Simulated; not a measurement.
A series of calculations on CH7BClN

## 1. Relaxation

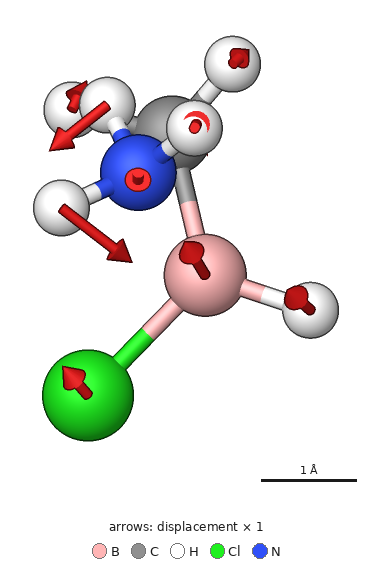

A relaxation of CH7BClN. The starting structure is drawn; red arrows show the displacements, at their true length. The two geometries are superimposed by the best rigid fit.

Style: ball-and-stick. Shown from a free direction.

The run was meant to prepare an end point of a later path (reaction) calculation, from a guessed geometry; whether the relaxed structure still is that end point isn't judged here.

Level of theory: RKS PBE0-D4/6-31G* in the program.

The input:
```yaml
crystal:
  periodic: [false, false, false]
  atoms:
    - { symbol: B, position_ang: [0.087546, 0.305373, 0.210458] }
    - { symbol: C, position_ang: [-0.048364, 0.365405, 1.788845] }
    - { symbol: H, position_ang: [-1.032968, 0.064677, 2.163149] }
    - { symbol: H, position_ang: [0.741545, -0.200865, 2.29294] }
    - { symbol: H, position_ang: [0.087479, 1.414633, 2.095106] }
    - { symbol: H, position_ang: [1.137024, 0.294567, -0.358551] }
    - { symbol: Cl, position_ang: [-1.344366, 0.560631, -0.799682] }
    - { symbol: "N", position_ang: [-0.212618, -2.360457, 0.74258] }
    - { symbol: H, position_ang: [-1.027242, -2.843021, 0.378012] }
    - { symbol: H, position_ang: [0.503986, -3.053128, 0.936905] }
    - { symbol: H, position_ang: [-0.475521, -1.913216, 1.637438] }
basis:
  gaussian: { orbitals: "6-31G*" }
hamiltonian:
  xc: pbe0
  dispersion: d4
relax:
  f_tol: 0.03
  max_steps: 50
```

Run as
```bash
dft run input.yaml --threads 1 --pin off --max-ram 2048MiB --backend cpu --events-out ev --progress --plain --runs-dir out
```

Atoms of which element are displaced furthest, and by how much?

Hydrogen: up to 0.97 Å, against 0.70 Å for boron.

Describe the change and its energy.

H9 moves most after the best rigid fit: 0.97 Å. By element the largest moves are H 0.97 Å, B 0.70 Å, Cl 0.51 Å, N 0.42 Å, C 0.15 Å. Some distances before and after: B1–N8 2.735 → 1.641 Å, B1–Cl7 1.771 → 1.877 Å, B1–H6 1.194 → 1.209 Å, N8–H11 1.034 → 1.021 Å. New bonds form, among them: B1–N8 (2.73 → 1.64 Å). Bond angles that change, for instance: C2–B1–H6 123.4° → 116.6°, C2–B1–Cl7 119.5° → 113.3°, H6–B1–Cl7 116.1° → 110.5°. After 11 accepted moves (13 points after the start) the energy has fallen by 1.162 eV. The largest force component goes from 0.75 to 0.0031 eV/Å. The line search rejected the trial steps at points 11, 12 of the run, counted from 0. The forces were under the threshold at step 9 (counted from 0), but the run went on from there.

## 2. Relaxation

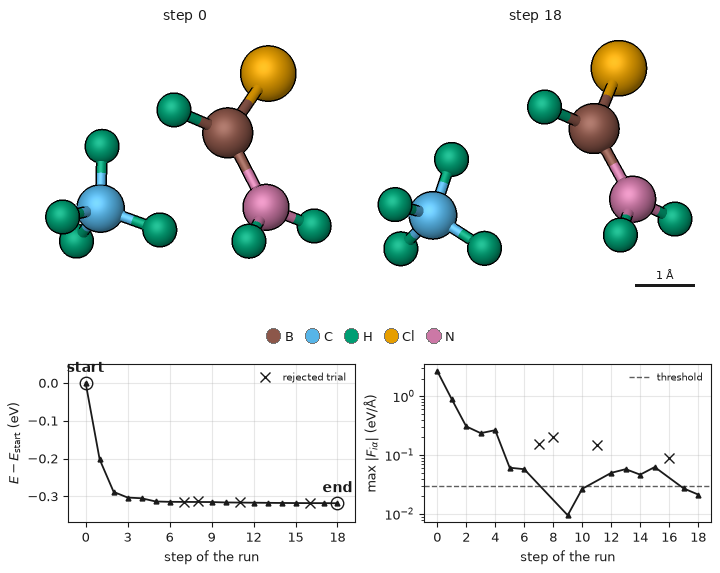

First and last geometry of a relaxation of CH7BClN, with the history of the run. A ball-and-stick model, seen at a tilt.

The run was meant to prepare an end point of a later path (reaction) calculation, from a guessed geometry; whether the relaxed structure still is that end point isn't judged here.

Method: RKS PBE0-D4/6-31G*. Set-up: no spin polarisation; force threshold 0.03 eV/Å; at most 50 steps.

> What do the curves and the structures tell?

It converged. After 14 accepted moves (18 points after the start) the energy has fallen by 0.318 eV. The largest force component goes from 2.7 to 0.021 eV/Å. The line search rejected the trial steps at points 7, 8, 11, 16 of the run, counted from 0. The forces were under the threshold at step 9 (counted from 0), but the run went on from there. The atom that moves furthest after the best rigid fit is an H atom (0.55 Å). Largest moves by element: H 0.55 Å, B 0.40 Å, C 0.40 Å, N 0.35 Å, Cl 0.19 Å. Near-neighbour distances that change, for instance: B–N 1.463 → 1.387 Å, C–H 1.101 → 1.093 Å, B–Cl 1.771 → 1.775 Å.

```json
{"step": "0", "E − E(0), eV": "0.0000", "largest force component, eV/Å": "2.6892", "note": ""}
{"step": "1", "E − E(0), eV": "-0.2021", "largest force component, eV/Å": "0.8941", "note": ""}
{"step": "2", "E − E(0), eV": "-0.2881", "largest force component, eV/Å": "0.3077", "note": ""}
{"step": "3", "E − E(0), eV": "-0.3030", "largest force component, eV/Å": "0.2359", "note": ""}
{"step": "4", "E − E(0), eV": "-0.3050", "largest force component, eV/Å": "0.2648", "note": ""}
{"step": "5", "E − E(0), eV": "-0.3134", "largest force component, eV/Å": "0.0610", "note": ""}
{"step": "6", "E − E(0), eV": "-0.3144", "largest force component, eV/Å": "0.0576", "note": ""}
{"step": "7", "E − E(0), eV": "-0.3141", "largest force component, eV/Å": "0.1517", "note": "rejected"}
{"step": "8", "E − E(0), eV": "-0.3122", "largest force component, eV/Å": "0.2023", "note": "rejected"}
{"step": "9", "E − E(0), eV": "-0.3150", "largest force component, eV/Å": "0.0095", "note": ""}
{"step": "10", "E − E(0), eV": "-0.3160", "largest force component, eV/Å": "0.0267", "note": ""}
{"step": "11", "E − E(0), eV": "-0.3153", "largest force component, eV/Å": "0.1462", "note": "rejected"}
{"step": "12", "E − E(0), eV": "-0.3167", "largest force component, eV/Å": "0.0499", "note": ""}
{"step": "13", "E − E(0), eV": "-0.3170", "largest force component, eV/Å": "0.0577", "note": ""}
{"step": "14", "E − E(0), eV": "-0.3174", "largest force component, eV/Å": "0.0465", "note": ""}
{"step": "15", "E − E(0), eV": "-0.3176", "largest force component, eV/Å": "0.0626", "note": ""}
{"step": "16", "E − E(0), eV": "-0.3174", "largest force component, eV/Å": "0.0877", "note": "rejected"}
{"step": "17", "E − E(0), eV": "-0.3179", "largest force component, eV/Å": "0.0271", "note": ""}
{"step": "18", "E − E(0), eV": "-0.3181", "largest force component, eV/Å": "0.0213", "note": ""}
```

Limits of the set-up: the start holds two separate molecules, 2.3 Å apart at their closest, whose relative position is a soft coordinate.

## 3. Path

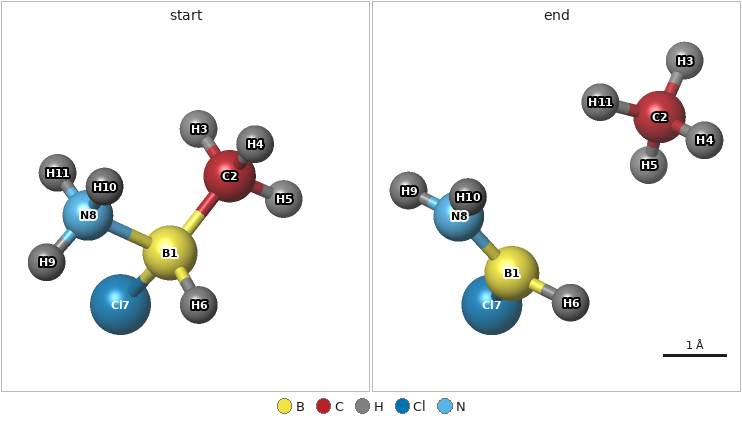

The two relaxed end points of a path for CH7BClN. Style: ball-and-stick. Shown at a tilt.

Computed with RKS PBE0-D4/6-31G*.

Run with 5 movable images; climbing image; force threshold 0.03 eV/Å; iteration limit 60.

Start:
```xyz
11

B    -0.0410   -0.3467    0.4425
C     0.0621    0.3537    1.8731
H    -0.8252    0.1893    2.5013
H     0.9436    0.0225    2.4416
H     0.1602    1.4376    1.7496
H     0.9312   -0.2668   -0.2717
Cl   -1.5928    0.1210   -0.5044
N    -0.2623   -1.9553    0.6772
H    -0.3875   -2.4300   -0.2162
H     0.5315   -2.3742    1.1615
H    -1.1033   -2.1166    1.2328
```

End:
```xyz
11

B     0.1540   -0.9649   -0.5731
C    -0.2567    0.3775    2.7222
H    -0.7238    0.6167    3.6809
H     0.8211    0.5493    2.7879
H    -0.6796    1.0137    1.9405
H     1.2498   -0.5023   -0.4842
Cl   -1.1507    0.0422   -1.2319
N    -0.1177   -2.2669   -0.1800
H    -1.0329   -2.6886   -0.2447
H     0.5968   -2.8717    0.1951
H    -0.4437   -0.6706    2.4745
```

Q: Predict the minimum-energy path and its barrier.

A: The energy climbs by 47.8 kcal/mol to image 3 and then falls by 52.3 kcal/mol, so the end point sits at −4.5 kcal/mol. Breaking: B1–C2 (1.60 → 1.83 at the top → 3.58 Å), N8–H11 (1.02 → 1.36 at the top → 3.11 Å). Forming: C2–H11 (2.81 → 1.35 at the top → 1.09 Å). The band is converged.

Energies of the converged images:

```json
{"image": "0", "path (Å)": "0.00", "E (kcal/mol)": "0.0"}
{"image": "1", "path (Å)": "0.92", "E (kcal/mol)": "1.4"}
{"image": "2", "path (Å)": "1.83", "E (kcal/mol)": "5.7"}
{"image": "3", "path (Å)": "2.75", "E (kcal/mol)": "47.8"}
{"image": "4", "path (Å)": "3.94", "E (kcal/mol)": "1.6"}
{"image": "5", "path (Å)": "5.14", "E (kcal/mol)": "-4.4"}
{"image": "6", "path (Å)": "6.33", "E (kcal/mol)": "-4.5"}
```

The geometry at the top of the path:

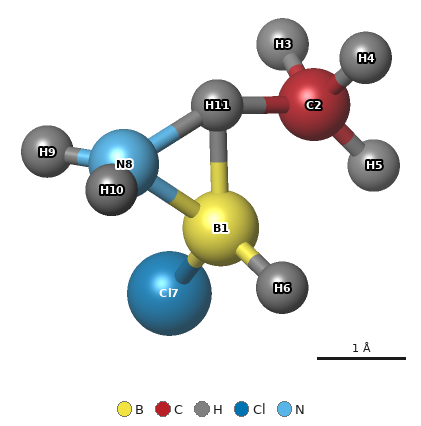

Cost: 3 min on 1 thread of AMD EPYC 9R45 96-Core Processor (Zen 5), on a shared host, peak memory 0.18 GiB.
